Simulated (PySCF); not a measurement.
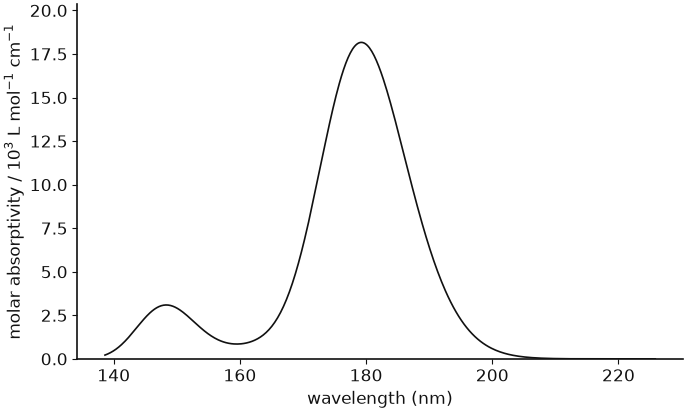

Vertical TDDFT excitations, CAM-B3LYP/def2-SVPD, PySCF, at a PBE0-D3(BJ)/def2-SVP geometry (no frequency check), gas phase. Only the first 10 singlet excitations are included; each is broadened by a Gaussian of 1/e half-width 0.33 eV.

> Which molecule gives this spectrum?
A. BPH₅Br, SMILES [PH3+][BH2-]Br
B. C₃H₈O₂Si, SMILES C=COCO[SiH3]
C. C₃H₇NSSi, SMILES C=N/C=C\S[SiH3]

B. Its lowest singlet lies at 6.69 eV (f = 0.094) and the brightest of those computed is S2 at 6.95 eV (178 nm), f = 0.309, mainly HOMO → LUMO+2 (74 %).

Caveats: states above the negative HOMO energy depend on the basis; one conformer of a flexible molecule; core orbitals are frozen in the response.

Cost: 3 timed runs behind this (TDDFT CAM-B3LYP/def2-SVPD; inputs of 8 to 14 atoms) needed 32 to 91 s of wall time each, on one thread of Arm Neoverse V1. The hosts were shared, so the times are rough.
